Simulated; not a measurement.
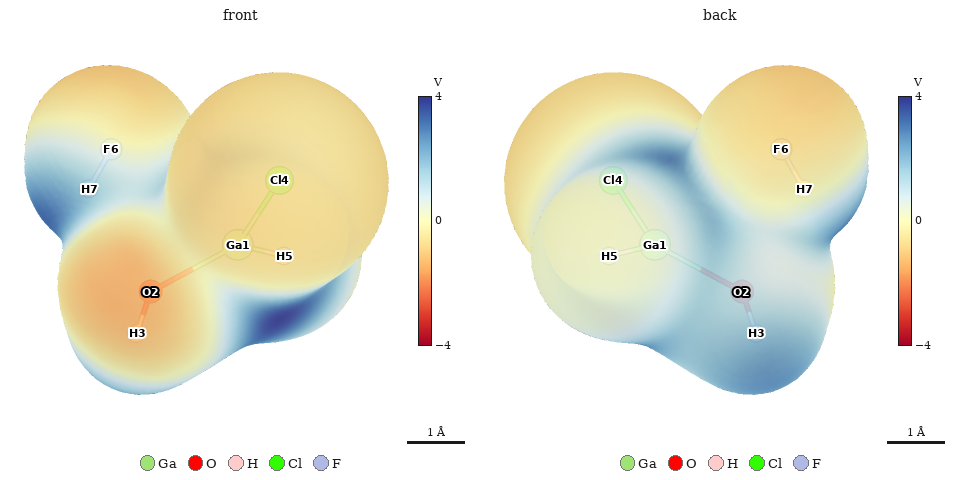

The picture shows: ClGaH₂O···HF. The molecular electrostatic potential painted on the density surface at 0.002 e/bohr³, seen from the front and from behind; the colour scale runs from red (negative) to blue (positive).

Method: RHF/def2-SVP.

```xyz
7

Ga   -0.0836   -0.2175   -0.0174
O     0.0121   -0.2515    1.7671
H    -0.7578   -0.4579    2.2725
Cl    1.8093   -0.4525   -0.9962
H    -1.4222   -0.1696   -0.7981
F     0.3579    2.4379    1.0467
H     0.4645    1.9067    1.7807
```

Question: Describe the electrostatic potential map.

Answer: The most negative region (about −1.5 V) lies over O2, the most positive (about +3.8 V) over Ga1. O2 is a likely acceptor of a hydrogen bond.

Run time: the run behind this (7 atoms in its input) needed 18 s on one thread of Arm Neoverse V2, with a peak memory of 0.19 GiB. The host was shared, and the program was a development build.
